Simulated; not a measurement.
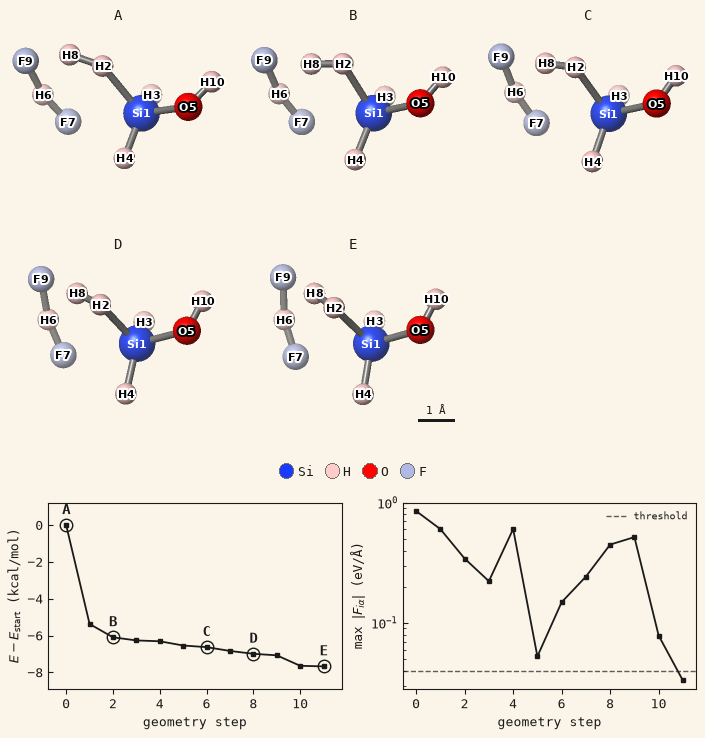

Frames of a constrained relaxation of SiH6OF2, marked on the history of the run. A ball-and-stick model, seen at a tilt.

The reaction that was planned forms Si1–F7, H6–F9, H2–H8 and breaks Si1–H2, H6–F7, H8–F9 (atoms numbered from 1 in input order).

The calculation used an electronic-structure code, RKS PBE0-D4/def2-SVP. Settings: held fixed: the distance between atoms 1 (Si) and 7 (F), the distance between atoms 6 (H) and 9 (F), the distance between atoms 2 (H) and 8 (H), the distance between atoms 1 (Si) and 2 (H), the distance between atoms 6 (H) and 7 (F), the distance between atoms 8 (H) and 9 (F), counting from 1; force threshold 0.04 eV/Å; at most 150 steps.

Q: Describe the path.

A: After 11 geometry steps the energy has fallen by 7.67 kcal/mol. The largest force component left free by the constraints goes from 0.85 to 0.033 eV/Å. F9 moves most after the best rigid fit: 0.81 Å. Largest moves by element: F 0.81 Å, H 0.64 Å, O 0.19 Å, Si 0.16 Å. Among the contacts that change: Si1–O5 1.622 → 1.656 Å, Si1–H4 1.438 → 1.468 Å, Si1–H3 1.447 → 1.475 Å, O5–H10 0.953 → 0.963 Å. Among the angles between lasting bonds that change: Si1–O5–H10 128.5° → 118.6°, H3–Si1–H4 135.0° → 128.6°, H4–Si1–O5 98.5° → 103.4°. Cost: 12 s on 4 threads of Arm Neoverse V2, with other jobs on the host. From step 0 to 2: H8 moves most (0.33 Å), energy −6.09 kcal/mol. From step 2 to 6: H and F atoms move most (0.16 Å), energy −0.53 kcal/mol. From step 6 to 8: F9 moves most (0.39 Å), energy −0.36 kcal/mol. From step 8 to 11: F9 moves most (0.22 Å), energy −0.68 kcal/mol.
